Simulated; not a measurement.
Input file:

```
crystal:
  periodic: [false, false, false]
  atoms:
    - { symbol: C, position_ang: [0.3736, 0.2121, 1.8696] }
    - { symbol: C, position_ang: [0.4049, 0.2913, 0.5205] }
    - { symbol: O, position_ang: [1.1099, 1.3359, -0.0601] }
    - { symbol: Si, position_ang: [-0.3395, -0.9647, -0.5886] }
    - { symbol: S, position_ang: [-0.4313, -0.0929, -2.5613] }
    - { symbol: H, position_ang: [-0.2227, -0.4935, 2.3961] }
    - { symbol: H, position_ang: [0.8471, 1.0201, 2.4595] }
    - { symbol: H, position_ang: [1.1588, 1.2669, -1.0268] }
    - { symbol: H, position_ang: [-0.63424, -0.00454, 0.66459] }
    - { symbol: H, position_ang: [0.3813, -2.2263, -0.6074] }
    - { symbol: H, position_ang: [-1.408, 0.8075, -2.2594] }
basis:
  gaussian: { orbitals: def2-SVP }
hamiltonian:
  xc: b3lyp
relax:
  f_tol: 0.02
  max_steps: 50
output:
  orbitals: {}
```

Launched as:

```sh
dft run input.yaml --threads 2 --pin off --max-ram 3072MiB --backend cpu --events-out ev --progress --plain --runs-dir out
```

The fields are those of the relaxed geometry.

At this geometry the atoms fall into two loosely joined parts.

The calculation used RKS B3LYP/def2-SVP.

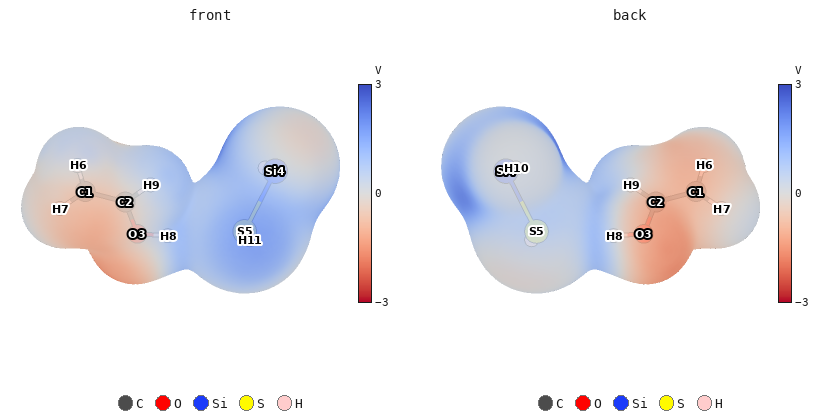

C$_{2}$H$_{6}$OSSi. The electrostatic potential painted on the density surface at 0.002 e/bohr³, seen from the front and from behind; red is negative and blue positive.

Q: Where is the surface potential most negative and most positive?

A: The most negative region (about −1.6 V) lies over O3, the most positive (about +2.2 V) over Si4. O3 is a likely acceptor of a hydrogen bond.

The B3LYP/def2-SVP relaxation behind this (11 atoms in its input) needed 82 s of wall time on 2 threads of Arm Neoverse V2, with a peak memory of 0.24 GiB. The host was shared, and the program was a development build.
